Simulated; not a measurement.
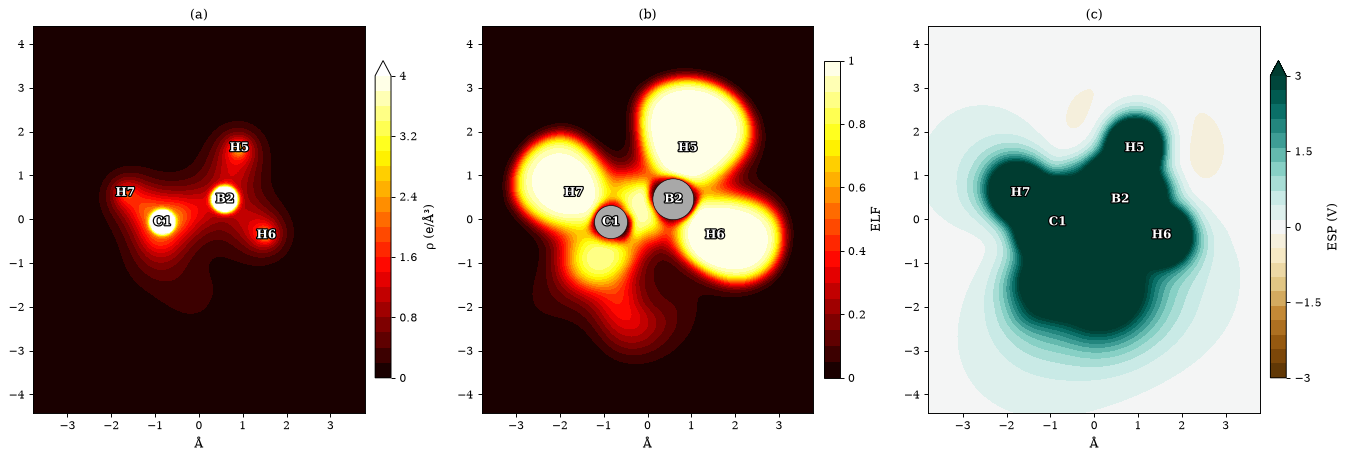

The picture shows: CH₆B₂Zn. (a) electron density; (b) electron localisation function; (c) molecular electrostatic potential on the plane of atoms C1, B2 and H6. Grey discs cover the atomic cores in the ELF map.

Geometry: PBE-D3(BJ)/def2-SVP.

All numbers below come from isolated molecule in a Gaussian basis; Kohn-Sham density functional theory, functional PBE0.

Input

```
crystal:
  periodic: [false, false, false]
  atoms:
    - {symbol: C, position_ang: [0.128782, -0.183366, 0.637932]}
    - {symbol: B, position_ang: [-1.042570, -0.999896, 1.140765]}
    - {symbol: B, position_ang: [-0.063112, 0.199688, -0.813997]}
    - {symbol: Zn, position_ang: [-1.376572, 1.280514, 0.782028]}
    - {symbol: H, position_ang: [-0.973747, -1.938665, 1.908681]}
    - {symbol: H, position_ang: [-2.194345, -0.694690, 0.770918]}
    - {symbol: H, position_ang: [1.134456, -0.295531, 1.073001]}
    - {symbol: H, position_ang: [0.811980, 0.248351, -1.655184]}
    - {symbol: H, position_ang: [-1.202630, 0.519822, -1.208390]}
    - {symbol: H, position_ang: [-2.309375, 2.473324, 1.046460]}
basis:
  gaussian:
    orbitals: def2-TZVPD
hamiltonian:
  xc: {name: PBE0}
output: {forces: true, orbitals: {seedname: orbitals}}
```

Run with:

```sh
dft run input.yaml --threads 2 --pin off --max-ram 4350MiB --events-out events.jsonl --progress --plain --runs-dir runs
```

Question: Describe what can be read from this map.

Answer: The plane passes through C, B and H nuclei.
C–B (1.51 Å): ρ at the midpoint is about 1.5 e/Å³; the ELF peaks at about 0.95 between the atoms; a covalent bond.
C–H (1.10 Å): ρ at the midpoint is about 1.9 e/Å³; the ELF climbs to about 1 towards the hydrogen, as it does in any bond to H: an ordinary covalent bond to hydrogen.
B–H (1.21 Å): the density is about 1.2 e/Å³ at the midpoint; the ELF climbs to about 1 towards the hydrogen; a covalent bond by its length.
The potential has no marked negative region in this plane.

The run behind this (10 atoms in its input) needed 8.1 s (wall time) on 2 threads of Arm Neoverse V1. The host was shared, so the time is rough. The program was a development build.
